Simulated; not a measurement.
# Where Ca sits on Pd(100)

Ca atoms on one face of a Pd(100) slab of four planes, one for every four atoms of the outermost plane. The atoms were relaxed with RPBE. Deeper planes are drawn paler.

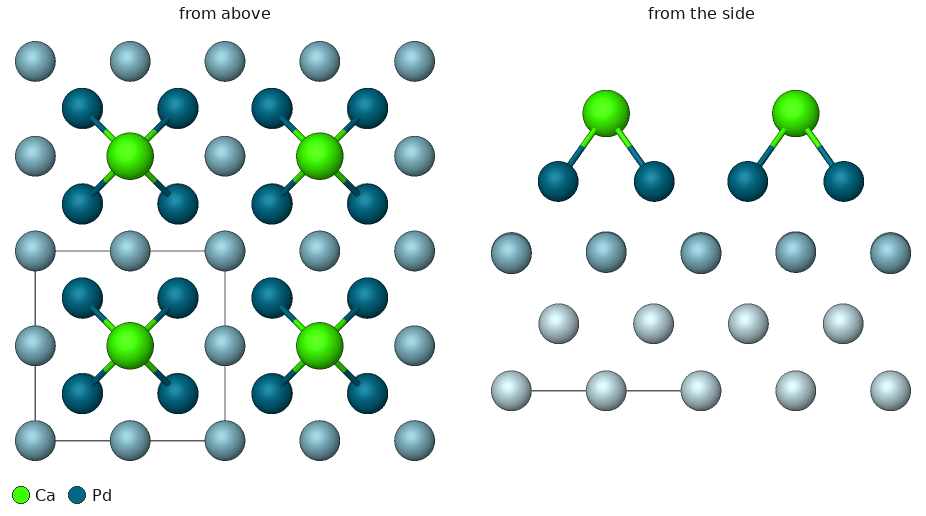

Each Ca sits in a hollow between four atoms, 1.97 Å above the outermost plane of Pd, with Ca–Pd distances of 2.79 Å. Whether another site would be lower in energy isn't told by this run.

The run (relaxation of atoms and DOS, RPBE, CaPd16, 17 atoms, k-mesh 6×6×1, cutoff 420 eV) took 5.2 min on 4 threads of Arm Neoverse V1, shared host.
